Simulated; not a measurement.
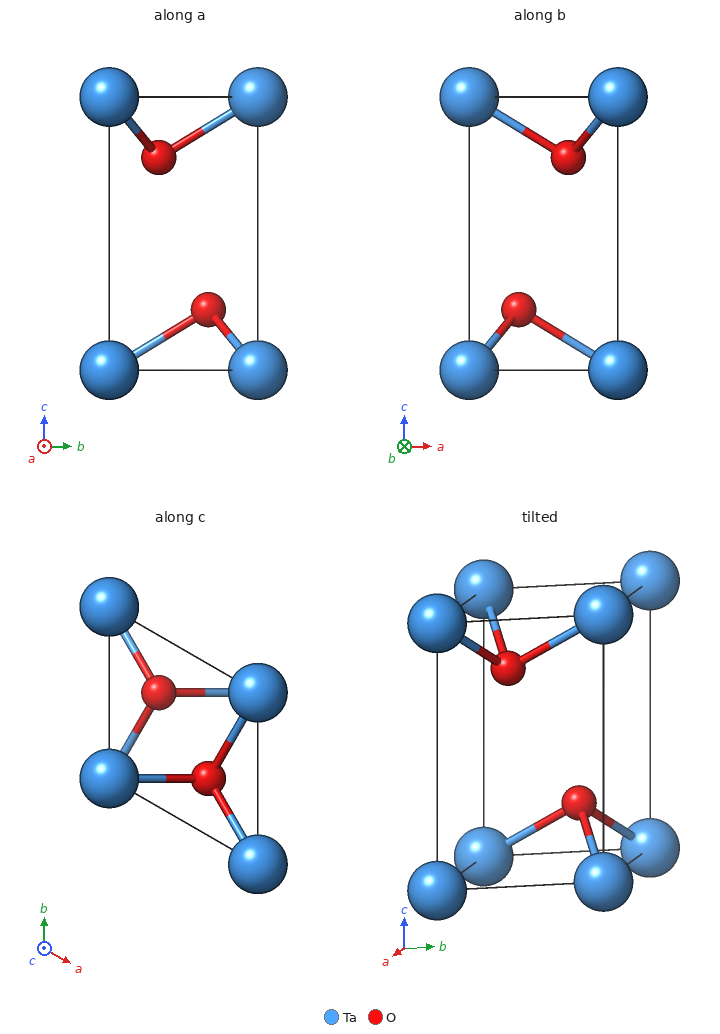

Shown here is a ball-and-stick view of the crystal, taken along the a axis, along the b axis, along the c axis and slightly off an axis. Lines trace the edges of the conventional unit cell.

Lattice parameters: a = 3.2316 Å, b = 3.2316 Å, c = 5.1419 Å, α = 90.000°, β = 90.000°, γ = 120.000°.

Question: Set out the cell and atoms as a CIF with its space group and independent sites, with free fractional coordinates to two decimals.

Answer:
```cif
data_structure
_symmetry_space_group_name_H-M 'P -3 m 1'
_symmetry_Int_Tables_number 164
_cell_length_a 3.2316
_cell_length_b 3.2316
_cell_length_c 5.1419
_cell_angle_alpha 90.000
_cell_angle_beta 90.000
_cell_angle_gamma 120.000
_cell_volume 46.50
loop_
_atom_site_label
_atom_site_type_symbol
_atom_site_symmetry_multiplicity
_atom_site_Wyckoff_symbol
_atom_site_fract_x
_atom_site_fract_y
_atom_site_fract_z
_atom_site_occupancy
Ta1 Ta 1 a 0.00 0.00 0.00 1
O1 O 2 d 0.3333 0.6667 0.22 1
```

The cell started as a structure type filled with these elements by a generator (whether the compound takes this form wasn't checked). Earlier steps of the study, as a rule a relaxation of our own, may have changed the cell and positions, so they can lie some per cent off the listed ones. It was set up as input for a calculation with the program.

Cost: the r2SCAN single point behind this (3 atoms in its input) was stopped at its time limit after 2.7 min of wall time on one thread of Intel Xeon at 2.5 GHz (Skylake/Cascade Lake), with a peak memory of 0.8 GiB. The command was `dft run input.yaml --threads 1 --pin off --max-ram 2560MiB --backend cpu --events-out ev --progress --plain --runs-dir out`. The host was shared, and the program was a development build.
